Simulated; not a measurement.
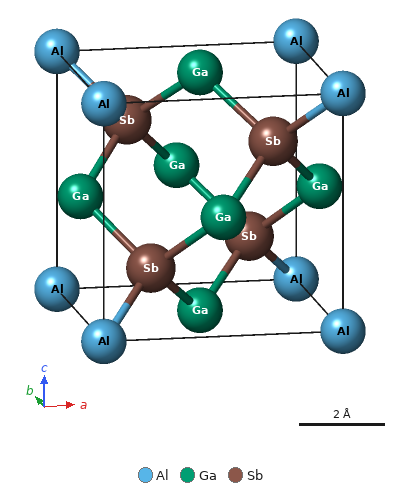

Figure 1. The input geometry (ball-and-stick view of the cell of the calculation, seen slightly off an axis). An atom can appear more than once, as a periodic image.

**Single-point calculation of AlGa₃Sb₄**

AlGa₃Sb₄ (P-43m, 8 atoms in the cell), computed with DFT PBEsol, scalar-relativistic, plane waves, PAW, no spin polarisation.

Figures and captions count atoms from 1; the log counts them from 0 in places.

## Input file
```yaml
crystal:
  lattice:
    - [5.7337330051, 0.0, 0.0]
    - [0.0, 5.7337330051, 0.0]
    - [0.0, 0.0, 5.7337330051]
  atoms:
    - { symbol: Al, position: [0.0, 0.0, 0.0] }
    - { symbol: Ga, position: [0.5, 0.5, 0.0] }
    - { symbol: Ga, position: [0.5, 0.0, 0.5] }
    - { symbol: Ga, position: [0.0, 0.5, 0.5] }
    - { symbol: Sb, position: [0.75571442, 0.75571442, 0.24428558] }
    - { symbol: Sb, position: [0.75571442, 0.24428558, 0.75571442] }
    - { symbol: Sb, position: [0.24428558, 0.75571442, 0.75571442] }
    - { symbol: Sb, position: [0.24428558, 0.24428558, 0.24428558] }
basis:
  ecutwfc: 420
kpoints:
  mp_grid: { grid: [4, 4, 4] }
hamiltonian:
  xc: pbesol
scf:
  occupations: { method: gaussian, width: 0.1 }
output:
  forces: true
  stress: true
  eigenvalues: true
```

Machine: 4 threads of Intel Xeon (Sapphire Rapids), 32 GiB of memory available, shared host.

Run as:
```bash
dft run input.yaml --threads 4 --pin off --max-ram 12288MiB --backend cpu --events-out ev --progress --plain --runs-dir out
```

## What the program printed
```
Engine: dft, x86_64-unknown-linux-gnu
Pseudopotentials: kind: paw
Pseudopotential: Al, paw, valence charge 3, recommended cutoff 420 eV (normal), Al.paw
Pseudopotential: Ga, paw, valence charge 13, recommended cutoff 420 eV (normal), Ga.paw
Pseudopotential: Sb, paw, valence charge 15, recommended cutoff 420 eV (normal), Sb.paw
Functional definition: PBEsol
  exchange = pbesol_x
  correlation = pbesol_c
Crystal: 8 atoms, lattice volume = 188.500 Å³
Basis set: ecut = 420 eV, 3743 PW (Γ), exchange–correlation on 80×80×80 points (8 copies of the dense FFT grid, shifted against one another)
Bands: 62, of which v1, the nominal top of the filled ones, is band 51 counted from 1 (50 counted from 0)
Symmetry: 24 space group operations
Space group: P-43m (ITA 215), of the structure as read, at distance tolerance 5.7e-5 Å
k-points: 10 of 64 (time reversal used)
Non-local potential: Al, projectors of the file, l = 0: 2, l = 1: 2, l = 2: 1
Non-local potential: Ga, projectors of the file, l = 0: 2, l = 1: 2, l = 2: 3, l = 3: 1
Non-local potential: Sb, projectors of the file, l = 0: 2, l = 1: 2, l = 2: 2, l = 3: 2
PAW form: soft (Blöchl's): semilocal exchange-correlation on the pseudo side does not see the compensation charge
PAW frozen core: Al, regenerated for the run's functional, and the local potential with it (the file was generated under x = pbe(κ = 0.804, μ = 0.2195149727645171), c = pbe(β = 0.06672455060314922))
PAW frozen core: Ga, regenerated for the run's functional, and the local potential with it (the file was generated under x = pbe(κ = 0.804, μ = 0.2195149727645171), c = pbe(β = 0.06672455060314922))
PAW frozen core: Sb, regenerated for the run's functional, and the local potential with it (the file was generated under x = pbe(κ = 0.804, μ = 0.2195149727645171), c = pbe(β = 0.06672455060314922))
PAW one-centre angular grid: Al, 110 points (default); XC on 64 Gauss nodes
PAW one-centre angular grid: Ga, 590 points (default); XC on 64 Gauss nodes
PAW one-centre angular grid: Sb, 590 points (default); XC on 64 Gauss nodes
Initial density: superposition of atomic densities (neutral atoms: chi_scale 0, normalization atom), corrected by the library's trained network
Initial wavefunctions: pseudopotential atomic-orbital guess
Functional: x = pbesol(κ = 0.804, μ = 0.12345679012345678), c = pbesol(β = 0.046)
SCF iter   1: F=—  HF=-37385.545209 eV  |F-HF|=—  |Δ(HF+E_count)|=         —  Δρ=2.89e-3  dr2=1.43e-2  ethr=1.77e-3  ⟨swp⟩=9.1  Hψ=2864  notcnv=0
preconditioner: auto → Resta (q_TF=auto, 2.463 Å⁻¹)  ε∞=3.5  [insulator: Δε(μ)=0.423 eV  Ē_g=13.579 eV  σ=0.100 eV  W_gap=1.00  n_scr=56 (ndim 8)  ℏωp=21.3 eV  f_vac=0.025  D(μ)=0.01/eV (n_scr^D=0)  ε∞_Penn≈3.5]
SCF iter   2: F=—  HF=-37385.539160 eV  |F-HF|=—  |Δ(HF+E_count)|=   6.05e-3  Δρ=1.51e-3  dr2=4.44e-3  ethr=1.40e-5  ⟨swp⟩=2.0  Hψ=1033  notcnv=0  defer=1
SCF iter   3: F=—  HF=-37385.538920 eV  |F-HF|=—  |Δ(HF+E_count)|=   2.40e-4  Δρ=5.42e-4  dr2=6.60e-4  ethr=4.36e-6  ⟨swp⟩=2.0  Hψ=1083  notcnv=0  defer=1
automatic band count: iteration 3 solves 61 bands in place of 62: the levels show a gap, and the empty bands left out lie too high to hold charge; the band table lists the bands solved (type scf.n_extra_bands for more)
SCF iter   4: F=—  HF=-37385.538735 eV  |F-HF|=—  |Δ(HF+E_count)|=   1.85e-4  Δρ=2.18e-4  dr2=1.32e-4  ethr=6.47e-7  ⟨swp⟩=2.0  Hψ=881  notcnv=0  defer=1
SCF iter   5: F=—  HF=-37385.538800 eV  |F-HF|=—  |Δ(HF+E_count)|=   6.46e-5  Δρ=1.02e-4  dr2=3.30e-5  ethr=1.29e-7  ⟨swp⟩=2.0  Hψ=1083  notcnv=0  defer=1
SCF iter   6: F=—  HF=-37385.538765 eV  |F-HF|=—  |Δ(HF+E_count)|=   3.48e-5  Δρ=2.74e-5  dr2=2.07e-6  ethr=3.23e-8  ⟨swp⟩=2.3  Hψ=1030  notcnv=0  defer=1
SCF iter   7: F=—  HF=-37385.538767 eV  |F-HF|=—  |Δ(HF+E_count)|=   1.57e-6  Δρ=7.95e-6  dr2=1.29e-7  ethr=2.03e-9  ⟨swp⟩=2.0  Hψ=1034  notcnv=0  defer=1
SCF iter   8: F=-37385.538767 eV  HF=-37385.538767 eV  |F-HF|=1.91e-9  |Δ(HF+E_count)|=   1.04e-8  Δρ=1.91e-6  dr2=1.18e-8  ethr=9.80e-11  ⟨swp⟩=8.1  Hψ=2280  notcnv=0
SCF 1 converged in 8 iterations: F = -37385.538767 eV  dr2 = 1.18e-8
  greatest PAW one-centre occupation: 0.996 electrons in one spin orbital (limit 2), on the Sb atom at site 4 (counted from 0), in its partial waves of l = 2
SCF converged after 8 iterations
Free energy (F): -37385.538767 eV
Harris-Foulkes:  -37385.538767 eV  (|F-HF|=1.91e-9)
Internal energy: -37385.538733 eV  (E = F + TS)
E sigma→0 (E₀):  -37385.538750 eV
Entropy (-TS):   -0.000034 eV (-0.004 meV/atom)
Fermi energy:    10.043705 eV
--- Per-component energies (eV) ---
  E_band       = -780.565914
  E_kinetic    = 1225.429417
  E_local      = -13058.307619  (includes V_loc(G=0)·N_el)
  E_nonlocal   = 2750.656047
  E_hartree    = 6062.961187
  E_xc         = -805.433134
  E_vxc        = -603.913635  (∫ρ·V_xc dr)
  E_paw        = -24305.883102  (= ΣΔE_a)
  E_vpaw       = -3220.345244  (= ΣTr[D̂ρ^β])
  E_aug_tail   = -0.000371  (compensation charges beyond the density's cutoff)
  E_ewald      = -9258.896657
  E_core_change = 3.935501  (= ΣΔE_core)
  E_smearing   = -0.000034  (= −TS)
  E_closure    = -0.000000  (closes the sum)
  Σ components = -37385.538767   (vs F -37385.538767, Δ=0.00e0)
--- Forces (eV/Å), atoms counted from 1 ---
  atom   1  Al    -0.00000000     0.00000000    -0.00000000
  atom   2  Ga    -0.00000000     0.00000000    -0.00000000
  atom   3  Ga    -0.00000000     0.00000000     0.00000000
  atom   4  Ga    -0.00000000     0.00000000    -0.00000000
  atom   5  Sb    -0.68591623    -0.68591623     0.68591623
  atom   6  Sb    -0.68591623     0.68591623    -0.68591623
  atom   7  Sb     0.68591623    -0.68591623    -0.68591623
  atom   8  Sb     0.68591623     0.68591623     0.68591623
  max |Σ_I F_I| component: 1.11e-16 eV/Å
--- Stress (GPa, compression-positive) ---
       16.411226       0.000000       0.000000
        0.000000      16.411226      -0.000000
        0.000000      -0.000000      16.411226
  P = ⅓ Tr σ = 16.4112 GPa (164.112 kbar)
--- Band table (eV; the first three rows and the last of 10) ---
  k-point 0: bands = ["-19.0120", "-19.0110", "-19.0110", "-19.0039", "-19.0039", "-19.0039", "-18.9898", "-18.9898", "-18.9898", "-18.9892", "-18.9892", "-18.9892", "-18.9653", "-18.9653", "-18.9653", "-18.9605", "-18.9605", "-18.9528", "-18.9528", "-18.9528", "-5.4921", "-5.4921", "-5.4921", "-5.4163", "-5.4163", "-5.4163", "-5.3806", "-5.3806", "-5.3806", "-5.3755", "-5.3683", "-5.3683", "-5.3471", "-5.3471", "-5.3465", "-2.8637", "0.2825", "0.2825", "0.2825", "2.3111", "2.3111", "2.8375", "6.7151", "6.7151", "6.7151", "6.7534", "6.7534", "6.7534", "9.8196", "9.8196", "9.8196", "10.2594", "10.2594", "10.7545", "10.7545", "10.7545", "11.1798", "12.0381", "12.7474", "12.7474", "12.7474"]
  k-point 1: bands = ["-19.0103", "-19.0086", "-19.0079", "-19.0049", "-19.0019", "-19.0019", "-18.9929", "-18.9922", "-18.9916", "-18.9916", "-18.9894", "-18.9894", "-18.9645", "-18.9640", "-18.9640", "-18.9611", "-18.9594", "-18.9540", "-18.9540", "-18.9539", "-5.4886", "-5.4886", "-5.4863", "-5.4267", "-5.4142", "-5.4142", "-5.3879", "-5.3879", "-5.3830", "-5.3717", "-5.3663", "-5.3632", "-5.3502", "-5.3487", "-5.3470", "-2.6004", "-0.6594", "0.3230", "0.3230", "2.4305", "2.7251", "3.8103", "6.0853", "6.1872", "6.2832", "6.2832", "7.0182", "7.0182", "8.2429", "9.0350", "9.0350", "10.4395", "11.2525", "11.6074", "11.8235", "11.8235", "11.9431", "12.3751", "13.4219", "13.9571", "13.9571"]
  k-point 2: bands = ["-19.0081", "-19.0072", "-19.0036", "-19.0008", "-19.0001", "-18.9979", "-18.9979", "-18.9972", "-18.9955", "-18.9955", "-18.9895", "-18.9895", "-18.9633", "-18.9622", "-18.9622", "-18.9622", "-18.9573", "-18.9560", "-18.9557", "-18.9557", "-5.4850", "-5.4850", "-5.4781", "-5.4391", "-5.4088", "-5.4088", "-5.3990", "-5.3990", "-5.3847", "-5.3679", "-5.3610", "-5.3569", "-5.3555", "-5.3541", "-5.3470", "-1.8413", "-1.8261", "0.3651", "0.3651", "2.5715", "2.8815", "5.5607", "5.5657", "5.8777", "5.9340", "5.9340", "6.2028", "7.7527", "7.7527", "7.9168", "7.9168", "10.8532", "11.0828", "12.6358", "12.8939", "14.0299", "14.0299", "14.2836", "14.4015", "14.7942", "14.7942"]
  k-point 9: bands = ["-19.0037", "-19.0022", "-19.0022", "-19.0022", "-18.9982", "-18.9982", "-18.9982", "-18.9971", "-18.9971", "-18.9970", "-18.9970", "-18.9970", "-18.9590", "-18.9590", "-18.9586", "-18.9586", "-18.9586", "-18.9576", "-18.9576", "-18.9576", "-5.5008", "-5.4626", "-5.4626", "-5.4626", "-5.4094", "-5.4094", "-5.4094", "-5.4087", "-5.4087", "-5.3551", "-5.3551", "-5.3551", "-5.3503", "-5.3503", "-5.3503", "-0.8024", "-0.8024", "-0.8024", "-0.5997", "2.5352", "2.5352", "2.5352", "3.1109", "8.3829", "8.3829", "8.3829", "8.5744", "8.5744", "8.5744", "8.6367", "8.6367", "10.7202", "10.7202", "10.7202", "11.8476", "13.1836", "13.1836", "13.6934", "13.6934", "13.6934", "13.7967"]
```

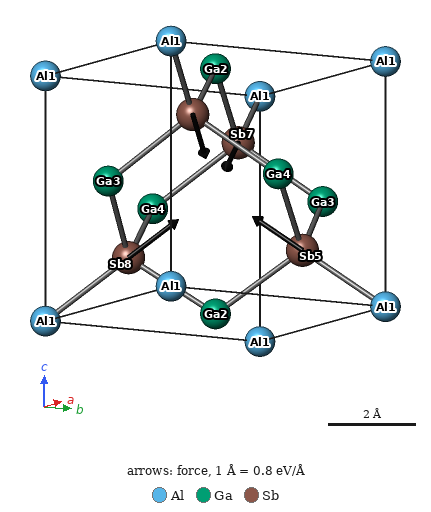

Figure 2. Forces on the atoms as black arrows (ball-and-stick view of the cell of the calculation, seen at an oblique angle; atoms are numbered from 1 in the order of the input). The largest act on all 4 Sb atoms (1.19 eV/Å). The geometry is not a stationary point of this energy.

## Key numbers

| quantity | value |
| --- | --- |
| outcome | converged |
| space group (tolerance 0.01 Å) | P-43m (215) |
| electrons treated | 102 |
| free energy | −37385.5388 eV |
| Fermi energy | 10.044 eV |
| gap on the k-point mesh | 0.44 eV |
| pressure | 16.41 GPa |
| largest force (length of the vector) | 1.188 eV/Å |
| wall time | 3.5 s (CPU time 12 s) |
| peak memory | 0.63 GiB |

## Notes

The cell is under a pressure of 16.4 GPa at this level, so it is not at its equilibrium volume.
